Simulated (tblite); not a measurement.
**Si2PH4F3: relaxed scan**

Si2PH4F3, SMILES F[Si](F)(F)[SiH2]P, computed with GFN2-xTB relaxed scan under a harmonic restraint, gas phase (tblite 0.8.0).

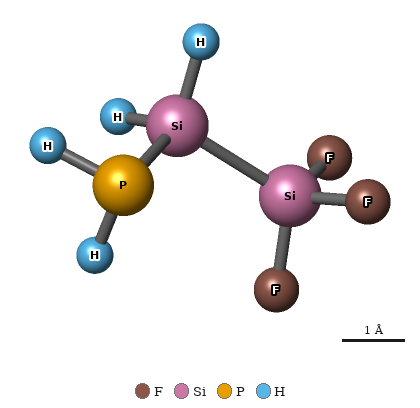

**Figure 1.** The input geometry (ball-and-stick view, seen at a tilt). Bond lengths as drawn: F–Si 1.59 Å, H–P 1.38 to 1.39 Å, H–Si 1.47 Å, P–Si 2.24 Å and Si–Si 2.28 Å.

## Input
```
{"job": {"xc": "GFN2-xTB", "basis": "xTB", "coordinate": [["t", [9, 4, 8, 5], 0.3333333333333333], ["t", [4, 8, 9, 5], 0.3333333333333333], ["t", [8, 9, 4, 5], 0.3333333333333333]], "kind": "drive"}, "charge": 0, "multiplicity": 1}
F     -2.135111     0.880680     1.446600
Si    -1.644689     0.227222     0.083508
F     -1.905340     1.398230    -0.962060
F     -2.825029    -0.785443    -0.245443
Si     0.425191    -0.732300     0.055556
P      2.035651     0.769233     0.465388
H      0.526565    -1.738798     1.122108
H      0.592166    -1.452307    -1.219267
H      1.884974     1.459255    -0.729114
H      3.054504    -0.021116    -0.039803
```

The first line tells a small driver script what to run in tblite; the rest is the geometry in Å.

Run on 1 CPU thread, shared host.

Run as:
```bash
OMP_NUM_THREADS=1 python <driver script> task.json out
```

## The program's output
```
point  coordinate     E/eV
  0    -42.200     -609.15908
  1    -29.700     -608.81328
  2    -15.600     -608.45966
  3     -0.300     -608.28195
  4     15.600     -608.45607
  5     29.700     -608.80762
  6     42.100     -609.15302
  7     51.900     -609.29694
```

## Key numbers

| quantity | value |
| --- | --- |
| outcome | converged |
| wall time | 1.4 s |
| peak memory | 0.19 GiB |

Hardware: one thread of Arm Neoverse V1. The machine was shared with other jobs.
